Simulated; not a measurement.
# Phonons of ZrAgPd in the AlB2 type

The plan: relax ZrAgPd in the AlB2 type, check its phonons, and, if the lattice is stable, compute its Eliashberg function and ρ(T).

Program: an electronic-structure code. Level of theory: DFT PBE, scalar-relativistic, plane waves, PAW; PAW set soft_1. Results are calculated unless marked as measured.

The structure was built from a prototype and need not be the compound's stable phase.

**1. The starting structure**

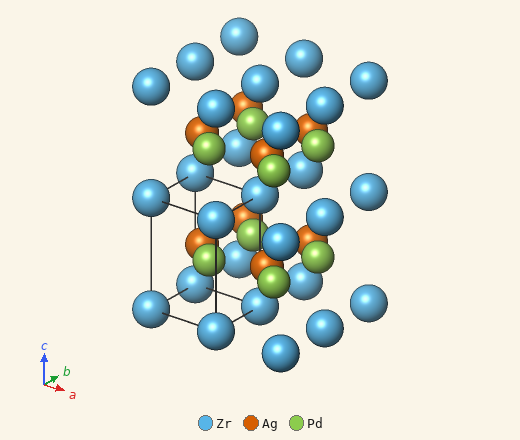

The starting structure, seen slightly off an axis (zirconium blue, silver orange, palladium green). 2×2×2 cells are drawn. Some periodic images of atoms are drawn too.

**2. Rough relaxation**

The start is far from rest, so a relaxation with loose thresholds does the first part.

input.yaml reads:

```yaml
crystal:
  lattice:
    - [3.92692, 0.0, 0.0]
    - [-1.96346, 3.40081, 0.0]
    - [0.0, 0.0, 4.12327]
  atoms:
    - { symbol: Zr, position: [0.0, 0.0, 0.0] }
    - { symbol: Ag, position: [0.33333333, 0.66666667, 0.5] }
    - { symbol: Pd, position: [0.66666667, 0.33333333, 0.5] }
kpoints:
  mp_grid: { grid: [6, 6, 6] }
hamiltonian:
  xc: pbe
  pseudopotentials: { kind: paw, paw: { folder: soft_1 } }
scf:
  occupations: { method: gaussian, width: 0.1 }
output:
  forces: true
  stress: true
  eigenvalues: true
relax:
  adjacent_minimum: "off"
  f_tol: 0.05
  max_steps: 80
  cell: { stress_tol: 0.5 }
```

On the command line:

```console
$ dft run input.yaml --threads 4 --pin off --max-ram 12288MiB --backend cpu --events-out ev --progress --plain --runs-dir out
```

Numbers of over 12 decimals in the logs are rounded to 6 here.

Output:

```text
The last accepted step is kept in <dir> (removed where the run ends without a failure and the disk answers)
Engine: dft, x86_64-unknown-linux-gnu
Pseudopotentials: kind: paw
Pseudopotential: Zr, paw, valence charge 12, recommended cutoff 420 eV (normal), soft_1/Zr.paw
Pseudopotential: Ag, paw, valence charge 19, recommended cutoff 420 eV (normal), soft_1/Ag.paw
Pseudopotential: Pd, paw, valence charge 18, recommended cutoff 420 eV (normal), soft_1/Pd.paw
Functional definition: PBE
  parameter kappa = 0.804
  parameter beta = 0.066725
  exchange = pbe_x(kappa = kappa, mu = beta*pi^2/3)
  correlation = pbe_c(beta = beta)
Crystal: 3 atoms, lattice volume = 55.065 Å³
Basis set: ecut = 420 eV, 1105 PW (Γ), exchange–correlation on 54×54×60 points (8 copies of the dense FFT grid, shifted against one another)
Bands: 30, of which v1, the nominal top of the filled ones, is band 25 counted from 1 (24 counted from 0)
Symmetry: 12 space group operations
Space group: P-6m2 (ITA 187), of the structure as read, at distance tolerance 3.8e-5 Å
k-points: 28 of 216 (time reversal used)
Non-local potential: Zr, projectors of the file, l = 0: 3, l = 1: 2, l = 2: 2, l = 3: 1
Non-local potential: Ag, projectors of the file, l = 0: 3, l = 1: 2, l = 2: 2, l = 3: 1
Non-local potential: Pd, projectors of the file, l = 0: 2, l = 1: 2, l = 2: 2, l = 3: 1
PAW form: soft (Blöchl's): semilocal exchange-correlation on the pseudo side does not see the compensation charge
PAW one-centre angular grid: Zr, 590 points (default); XC on 64 Gauss nodes
PAW one-centre angular grid: Ag, 590 points (default); XC on 64 Gauss nodes
PAW one-centre angular grid: Pd, 590 points (default); XC on 64 Gauss nodes
Initial density: superposition of atomic densities (chi_scale 0.1, normalization cell, long waves kept (reshape's long-wave potential 0.00 eV rms))
Initial wavefunctions: pseudopotential atomic-orbital guess
Functional: x = pbe(κ = 0.804, μ = 0.219515), c = pbe(β = 0.066725)
SCF iter   1: F=—  HF=-18760.572248 eV  |F-HF|=—  |Δ(HF+E_count)|=         —  Δρ=4.41e-1  dr2=2.22e2  ethr=3.10e-3  ⟨swp⟩=4.6  Hψ=2838  notcnv=0
preconditioner: auto → Kerker (q_TF=auto, 2.676 Å⁻¹)  [metal: Δε(μ)=0.063 eV  Ē_g=5.477 eV  σ=0.100 eV  W_gap=0.34  n_scr=20 (ndim 8)  ℏωp=25.0 eV  f_vac=0.000  D(μ)=5.10/eV (n_scr^D=70)]
SCF iter   2: F=—  HF=-18748.953217 eV  |F-HF|=—  |Δ(HF+E_count)|=    1.16e1  Δρ=1.97e-1  dr2=4.76e1  ethr=3.10e-3  ⟨swp⟩=3.0  Hψ=1965  notcnv=0  defer=10
preconditioner: auto → Resta (q_TF=auto, 2.676 Å⁻¹)  ε∞=21.9  [insulator: Δε(μ)=0.152 eV  Ē_g=5.469 eV  σ=0.100 eV  W_gap=0.53  n_scr=20 (ndim 8)  ℏωp=25.0 eV  f_vac=0.000  D(μ)=4.41/eV (n_scr^D=58)  ε∞_Penn≈21.9]
SCF iter   3: F=—  HF=-18745.579044 eV  |F-HF|=—  |Δ(HF+E_count)|=    3.37e0  Δρ=4.69e-2  dr2=2.70e0  ethr=3.10e-3  ⟨swp⟩=2.8  Hψ=1539  notcnv=0  defer=9
SCF iter   4: F=—  HF=-18745.262129 eV  |F-HF|=—  |Δ(HF+E_count)|=   3.17e-1  Δρ=2.16e-2  dr2=6.32e-1  ethr=3.10e-3  ⟨swp⟩=2.1  Hψ=1182  notcnv=0  defer=12
SCF iter   5: F=—  HF=-18745.187182 eV  |F-HF|=—  |Δ(HF+E_count)|=   7.49e-2  Δρ=9.39e-3  dr2=1.20e-1  ethr=1.29e-3  ⟨swp⟩=2.0  Hψ=981  notcnv=0  defer=12
SCF iter   6: F=—  HF=-18745.166922 eV  |F-HF|=—  |Δ(HF+E_count)|=   2.03e-2  Δρ=2.62e-3  dr2=7.07e-3  ethr=2.44e-4  ⟨swp⟩=2.0  Hψ=1043  notcnv=0  defer=12
SCF iter   7: F=—  HF=-18745.166137 eV  |F-HF|=—  |Δ(HF+E_count)|=   7.85e-4  Δρ=8.89e-4  dr2=6.20e-4  ethr=1.44e-5  ⟨swp⟩=1.8  Hψ=1132  notcnv=0  defer=12
SCF iter   8: F=—  HF=-18745.166016 eV  |F-HF|=—  |Δ(HF+E_count)|=   1.20e-4  Δρ=2.03e-4  dr2=2.67e-5  ethr=1.27e-6  ⟨swp⟩=2.3  Hψ=1307  notcnv=0  defer=12
SCF iter   9: F=—  HF=-18745.165982 eV  |F-HF|=—  |Δ(HF+E_count)|=   3.47e-5  Δρ=5.12e-5  dr2=3.59e-6  ethr=5.46e-8  ⟨swp⟩=2.0  Hψ=1289  notcnv=0  defer=12
SCF iter  10: F=—  HF=-18745.165981 eV  |F-HF|=—  |Δ(HF+E_count)|=   5.34e-7  Δρ=1.11e-5  dr2=1.39e-7  ethr=7.33e-9  ⟨swp⟩=1.8  Hψ=893  notcnv=0  defer=12
SCF iter  11: F=-18745.165981 eV  HF=-18745.165981 eV  |F-HF|=1.34e-9  |Δ(HF+E_count)|=   1.62e-8  Δρ=1.93e-6  dr2=2.87e-9  ethr=2.04e-10  ⟨swp⟩=6.9  Hψ=2997  notcnv=0
the search or the solves at the SCF's close seem to have found levels that the self-consistency loop had missed (the run counts 1). By its estimate they hold under 1e-12 electrons; where the run keeps them, the occupations were computed again with them
SCF 1 converged in 11 iterations: F = -18745.165981 eV  dr2 = 2.87e-9
  greatest PAW one-centre occupation: 1.002 electrons in one spin orbital (limit 2), on the Ag atom at site 1 (counted from 0), in its partial waves of l = 0
relax step   1: F+E_penalty+E_count = -18745.16598110 eV  Δ(F+E_penalty+E_count) = +0.000e0 eV  max|allowed force component| = 2.313e-16 eV/Å  Δτ_max = 0.0000 Å  P = +29.601 GPa  Ω = 55.065 Å³  (11 SCF iters, dr2 threshold 1.00e-7 eV, accepted)
Crystal: 3 atoms, lattice volume = 59.672 Å³
Basis set: ecut = 420 eV, 1177 PW (Γ), exchange–correlation on 54×54×60 points (8 copies of the dense FFT grid, shifted against one another)
Initial density: handed on by an earlier stage of this run
Initial wavefunctions: those handed on with the density
iter 1 solved again at ethr=1.01e-3 eV; its pass at ethr=3.10e-3 eV (dr2=4.95e-1 eV) is discarded
SCF iter   1: F=—  HF=-18746.451544 eV  |F-HF|=—  |Δ(HF+E_count)|=         —  Δρ=1.82e-2  dr2=4.98e-1  ethr=1.01e-3  ⟨swp⟩=1.0  Hψ=4460  notcnv=0
preconditioner: auto → Kerker (q_TF=auto, 2.640 Å⁻¹)  [metal: Δε(μ)=0.069 eV  Ē_g=6.190 eV  σ=0.100 eV  W_gap=0.35  n_scr=20 (ndim 8)  ℏωp=24.0 eV  f_vac=0.000  D(μ)=3.10/eV (n_scr^D=26)]
SCF iter   2: F=—  HF=-18746.394268 eV  |F-HF|=—  |Δ(HF+E_count)|=   5.73e-2  Δρ=9.18e-3  dr2=1.44e-1  ethr=1.01e-3  ⟨swp⟩=1.8  Hψ=879  notcnv=0
SCF iter   3: F=—  HF=-18746.368323 eV  |F-HF|=—  |Δ(HF+E_count)|=   2.59e-2  Δρ=1.70e-3  dr2=5.00e-3  ethr=2.94e-4  ⟨swp⟩=1.6  Hψ=954  notcnv=0  defer=1
SCF iter   4: F=—  HF=-18746.367528 eV  |F-HF|=—  |Δ(HF+E_count)|=   7.95e-4  Δρ=6.12e-4  dr2=1.98e-4  ethr=1.02e-5  ⟨swp⟩=1.5  Hψ=1073  notcnv=0  defer=1
SCF iter   5: F=—  HF=-18746.367494 eV  |F-HF|=—  |Δ(HF+E_count)|=   3.32e-5  Δρ=1.63e-4  dr2=2.51e-5  ethr=4.05e-7  ⟨swp⟩=2.0  Hψ=1184  notcnv=0  defer=1
SCF iter   6: F=—  HF=-18746.367493 eV  |F-HF|=—  |Δ(HF+E_count)|=   1.78e-6  Δρ=5.29e-5  dr2=1.73e-6  ethr=5.12e-8  ⟨swp⟩=2.1  Hψ=1155  notcnv=0  defer=1
SCF iter   7: F=—  HF=-18746.367493 eV  |F-HF|=—  |Δ(HF+E_count)|=   1.44e-7  Δρ=2.06e-5  dr2=4.06e-7  ethr=6.12e-10  ⟨swp⟩=5.8  Hψ=3366  notcnv=0
[...]
relax step   5: F+E_penalty+E_count = -18747.75265852 eV  Δ(F+E_penalty+E_count) = -3.159e-1 eV  max|allowed force component| = 4.934e-17 eV/Å  Δτ_max = 0.0000 Å  P = +0.534 GPa  Ω = 58.045 Å³  energy of the carried Pulay correction = -1.579e-3 eV  (6 SCF iters, dr2 threshold 3.00e-7 eV, accepted)
relax step   6: F+E_penalty+E_count = -18748.02221808 eV  Δ(F+E_penalty+E_count) = -2.696e-1 eV  max|allowed force component| = 4.318e-17 eV/Å  Δτ_max = 0.0000 Å  P = +0.708 GPa  Ω = 56.391 Å³  energy of the carried Pulay correction = -1.039e-3 eV  (7 SCF iters, dr2 threshold 3.00e-7 eV, accepted)
relax step   7: F+E_penalty+E_count = -18748.20886314 eV  Δ(F+E_penalty+E_count) = -1.866e-1 eV  max|allowed force component| = 1.095e-16 eV/Å  Δτ_max = 0.0000 Å  P = +1.528 GPa  Ω = 54.665 Å³  energy of the carried Pulay correction = -4.483e-4 eV  (7 SCF iters, dr2 threshold 3.00e-7 eV, accepted)
relax step   8: F+E_penalty+E_count = -18748.24810876 eV  Δ(F+E_penalty+E_count) = -3.925e-2 eV  max|allowed force component| = 3.855e-17 eV/Å  Δτ_max = 0.0000 Å  P = -4.594 GPa  Ω = 55.866 Å³  energy of the carried Pulay correction = -1.029e-3 eV  (6 SCF iters, dr2 threshold 3.00e-7 eV, accepted)
relax step   9: F+E_penalty+E_count = -18748.25715133 eV  Δ(F+E_penalty+E_count) = -9.043e-3 eV  max|allowed force component| = 7.999e-18 eV/Å  Δτ_max = 0.0000 Å  P = +3.244 GPa  Ω = 52.816 Å³  energy of the carried Pulay correction = +2.072e-4 eV  (7 SCF iters, dr2 threshold 3.00e-7 eV, accepted)
relax step  10: F+E_penalty+E_count = -18748.27572044 eV  Δ(F+E_penalty+E_count) = -1.857e-2 eV  max|allowed force component| = 1.850e-17 eV/Å  Δτ_max = 0.0000 Å  P = +0.091 GPa  Ω = 54.142 Å³  energy of the carried Pulay correction = -3.208e-4 eV  (7 SCF iters, dr2 threshold 3.00e-7 eV, accepted)
relax step  11: F+E_penalty+E_count = -18748.32544191 eV  Δ(F+E_penalty+E_count) = -4.972e-2 eV  max|allowed force component| = 1.542e-17 eV/Å  Δτ_max = 0.0000 Å  P = +1.724 GPa  Ω = 54.142 Å³  stress off target by 2.44e0 GPa  SCF on the basis re-selected at this cell (its energy is not comparable with the rows above)  (6 SCF iters)
relax step  12: F+E_penalty+E_count = -18748.33155028 eV  Δ(F+E_penalty+E_count) = -6.108e-3 eV  max|allowed force component| = 3.392e-17 eV/Å  Δτ_max = 0.0000 Å  P = +0.385 GPa  Ω = 54.612 Å³  energy of the carried Pulay correction = -1.849e-4 eV  (6 SCF iters, dr2 threshold 3.00e-7 eV, accepted)
relax step  13: F+E_penalty+E_count = -18748.33213637 eV  Δ(F+E_penalty+E_count) = -5.861e-4 eV  max|allowed force component| = 2.621e-17 eV/Å  Δτ_max = 0.0000 Å  P = +0.011 GPa  Ω = 54.732 Å³  energy of the carried Pulay correction = -2.420e-4 eV  (6 SCF iters, dr2 threshold 3.00e-7 eV, accepted)
iter 1 solved again at ethr=1.31e-8 eV; its pass at ethr=3.10e-3 eV (dr2=6.44e-6 eV) is discarded
SCF iter   1: F=—  HF=-18748.332311 eV  |F-HF|=—  |Δ(HF+E_count)|=         —  Δρ=1.04e-4  dr2=1.89e-7  ethr=1.31e-8  ⟨swp⟩=3.6  Hψ=5333  notcnv=0
preconditioner: auto → Kerker (q_TF=auto, 2.678 Å⁻¹)  [metal: Δε(μ)=0.044 eV  Ē_g=10.862 eV  σ=0.100 eV  W_gap=0.24  n_scr=20 (ndim 8)  ℏωp=27.9 eV  f_vac=0.000  D(μ)=3.51/eV (n_scr^D=32)]
SCF iter   2: F=—  HF=-18748.332345 eV  |F-HF|=—  |Δ(HF+E_count)|=   3.41e-5  Δρ=5.28e-5  dr2=4.88e-8  ethr=3.85e-10  ⟨swp⟩=2.1  Hψ=1328  notcnv=0
iter 3 did not close the SCF: its close was put off for the readings that it lacked (scf_convergence_deferred on its scf_iter line)
SCF iter   3: F=-18748.332350 eV  HF=-18748.332350 eV  |F-HF|=2.80e-8  |Δ(HF+E_count)|=   4.72e-6  Δρ=4.40e-6  dr2=7.24e-10  ethr=9.95e-11  ⟨swp⟩=2.0  Hψ=1101  notcnv=0
iter 4 did not close the SCF: its close was put off for the readings that it lacked (scf_convergence_deferred on its scf_iter line)
SCF iter   4: F=-18748.332350 eV  HF=-18748.332350 eV  |F-HF|=1.67e-10  |Δ(HF+E_count)|=   2.80e-8  Δρ=4.81e-7  dr2=4.51e-11  ethr=1.48e-12  ⟨swp⟩=2.1  Hψ=1377  notcnv=0
iter 5 did not close the SCF: its close was put off for the readings that it lacked (scf_convergence_deferred on its scf_iter line)
SCF iter   5: F=-18748.332350 eV  HF=-18748.332350 eV  |F-HF|=7.28e-12  |Δ(HF+E_count)|=  1.82e-10  Δρ=6.96e-8  dr2=2.25e-12  ethr=1.00e-12  ⟨swp⟩=1.0  Hψ=840  notcnv=0
iter 6 did not close the SCF: its close was put off for the readings that it lacked (scf_convergence_deferred on its scf_iter line)
SCF iter   6: F=-18748.332350 eV  HF=-18748.332350 eV  |F-HF|=3.64e-12  |Δ(HF+E_count)|=  7.28e-12  Δρ=2.50e-8  dr2=3.51e-13  ethr=1.00e-12  ⟨swp⟩=1.0  Hψ=840  notcnv=0
SCF iter   7: F=-18748.332350 eV  HF=-18748.332350 eV  |F-HF|=3.64e-12  |Δ(HF+E_count)|=  3.64e-12  Δρ=6.46e-9  dr2=2.92e-14  ethr=1.00e-12  ⟨swp⟩=1.0  Hψ=1793  notcnv=0
SCF 14 converged in 7 iterations: F = -18748.332350 eV  dr2 = 2.92e-14
relax step  14: F+E_penalty+E_count = -18748.33234990 eV  Δ(F+E_penalty+E_count) = -2.135e-4 eV  max|allowed force component| = 2.930e-17 eV/Å  Δτ_max = 0.0000 Å  P = +0.007 GPa  Ω = 54.732 Å³  stress off target by 8.18e-3 GPa  SCF on the basis re-selected at this cell (its energy is not comparable with the rows above)  (7 SCF iters)
basis re-selected at this cell: Δ(F+E_penalty+E_count) = -2.135e-4 eV, ΔP = -0.004 GPa vs the last step (what re-selecting the basis moved, of the pressure what is left beyond the Pulay correction that the steps carried, after the strain that the cell walked since its last selection, with what the two solves' SCF thresholds leave and, on support functions, any second-order correction that the steps lacked; it is no m [...]
SCF converged after 7 iterations
Free energy (F): -18748.332350 eV
Harris-Foulkes:  -18748.332350 eV  (|F-HF|=3.64e-12)
Internal energy: -18748.314806 eV  (E = F + TS)
E sigma→0 (E₀):  -18748.323578 eV
Entropy (-TS):   -0.017544 eV (-5.848 meV/atom)
Fermi energy:    16.730071 eV
--- Per-component energies (eV) ---
  E_band       = -515.621182
  E_kinetic    = 1231.709780
  E_local      = -5095.156383  (includes V_loc(G=0)·N_el)
  E_nonlocal   = 474.595769
  E_hartree    = 2226.544749
  E_xc         = -453.362505
  E_vxc        = -560.775890  (∫ρ·V_xc dr)
  E_paw        = -10728.550973  (= ΣΔE_a)
  E_vpaw       = -1019.084502  (= ΣTr[D̂ρ^β])
  E_aug_tail   = 0.000554  (compensation charges beyond the density's cutoff)
  E_ewald      = -6404.095796
  E_smearing   = -0.017544  (= −TS)
  E_closure    = -0.000000  (closes the sum)
  Σ components = -18748.332350   (vs F -18748.332350, Δ=0.00e0)
--- Forces (eV/Å), atoms counted from 1 ---
  atom   1  Zr     0.00000000     0.00000000    -0.00000000
  atom   2  Ag    -0.00000000    -0.00000000    -0.00000000
  atom   3  Pd     0.00000000    -0.00000000     0.00000000
  max |Σ_I F_I| component: 3.93e-17 eV/Å
--- Stress (GPa, compression-positive) ---
        0.008182       0.000000       0.000000
       -0.000000       0.008182       0.000000
        0.000000       0.000000       0.003556
  P = ⅓ Tr σ = 0.0066 GPa (0.066 kbar)
--- Band table (eV; the first three rows and the last of 28) ---
  k-point 0: bands = [... 21 lower, 14.9837, 14.9837, 15.6944, 16.0441, 16.0441, 20.6664, 20.6664, 21.9595, ... 1 higher]
  k-point 1: bands = [... 21 lower, 14.4875, 14.4875, 16.7159, 16.9814, 16.9814, 19.4715, 19.4715, 22.1443, ... 1 higher]
  k-point 2: bands = [... 21 lower, 13.9097, 14.7779, 18.2545, 18.2545, 18.5816, 18.6222, 18.6222, 22.6559, ... 1 higher]
  k-point 27: bands = [... 21 lower, 15.0840, 15.5483, 16.9275, 17.0156, 17.2857, 19.0118, 20.5773, 21.5004, ... 1 higher]
--- Relaxed structure (12 steps of the walk, 12 accepted, 2 SCFs on fresh bases) ---
  F+E_penalty+E_count = -18748.33234990 eV   max|allowed force component| = 2.930e-17 eV/Å   (the final SCF, on the basis selected at the relaxed cell)
  cell:  # Å, volume = 54.7318 Å³
    - [4.675552, 0, 0]
    - [-2.337776, 4.049147, -6.810228487416118e-18]
    - [0, -8.25697424505271e-18, 2.890971]
  atoms:
    - { symbol: Zr, position: [0, 0, 0] }
    - { symbol: Ag, position: [0.333333, 0.666667, 0.500000] }
    - { symbol: Pd, position: [0.666667, 0.333333, 0.500000] }
```

Wall time 26 s (4 threads of Intel Xeon Platinum 8375C at 2.90GHz (Ice Lake), shared host); peak memory 0.48 GiB; 92 s of CPU time.

The steps of the relaxation:

```
step  energy less that of the first step (eV)  largest force component (eV/Å)  pressure (GPa)  volume (Å³)
   1                                   0.0000                          0.0000           29.60        55.07
   2                                  -1.2015                          0.0000            9.42        59.67
   3                                  -1.8342                          0.0000            3.72        60.06
   4                                  -2.2708                          0.0000            1.33        59.35
   5                                  -2.5867                          0.0000            0.53        58.04
   6                                  -2.8562                          0.0000            0.71        56.39
   7                                  -3.0429                          0.0000            1.53        54.66
   8                                  -3.0821                          0.0000           -4.59        55.87
   9                                  -3.0912                          0.0000            3.24        52.82
  10                                  -3.1097                          0.0000            0.09        54.14
 11*                                  -3.1595                          0.0000            1.72        54.14
  12                                  -3.1656                          0.0000            0.38        54.61
  13                                  -3.1662                          0.0000            0.01        54.73
 14*                                  -3.1664                          0.0000            0.01        54.73
```

Relaxation steps marked * repeat the geometry before them on a plane-wave basis chosen anew for their cell, so energy and pressure can jump there.

Forces are held to the 12 operations that the run works with; a distortion that breaks them can't arise in this run.

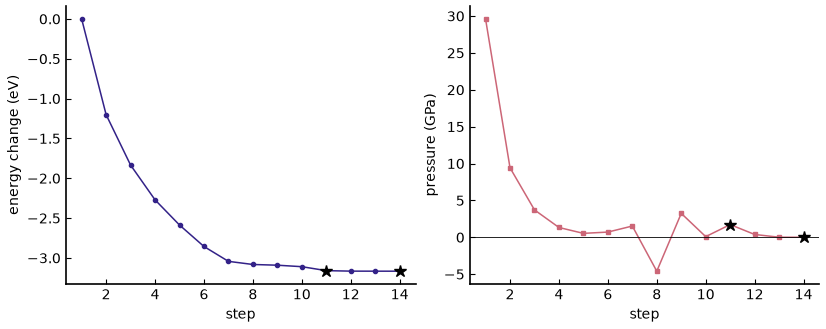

Energy and pressure along the relaxation. Stars mark steps on a basis chosen anew.

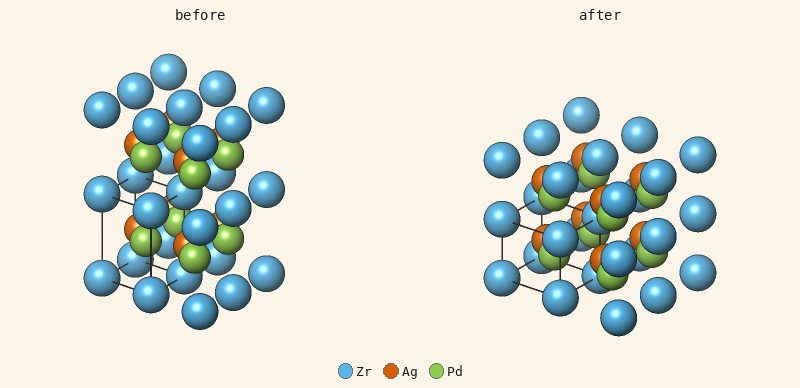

Before and after, at one scale.

```
     cell as run  before  after   change
           a (Å)   3.927  4.676  +19.1 %
           b (Å)   3.927  4.676  +19.1 %
           c (Å)   4.123  2.891  -29.9 %
volume (Å³/atom)   18.36  18.24   -0.6 %
```

The relaxed structure:

```xyz
3
Lattice="4.6756 0.0000 0.0000 -2.3378 4.0491 0.0000 0.0000 0.0000 2.8910" Properties=species:S:1:pos:R:3 pbc="T T T"
Zr    0.0000    0.0000    0.0000
Ag    0.0000    2.6994    1.4455
Pd    2.3378    1.3497    1.4455
```

This step gave:

* pressure: 0.006640 GPa
* volume per atom: 18.24 Å³/atom
* metallic on mesh: yes
* gap on the k-mesh: 0 eV

The largest force is now zero by symmetry and the largest stress component 0.0082 GPa.

[end of part 1 of 3]

[Logs are printed without paths, hosts, clocks, repeated set-up lines and the standing remarks that a program may print on its own settings, such as how far it seeks lower states.]

[Hosts, paths, dates, database ids (printed as entryN), source tags and the programs' standing remarks are cut or masked in the printed files.]
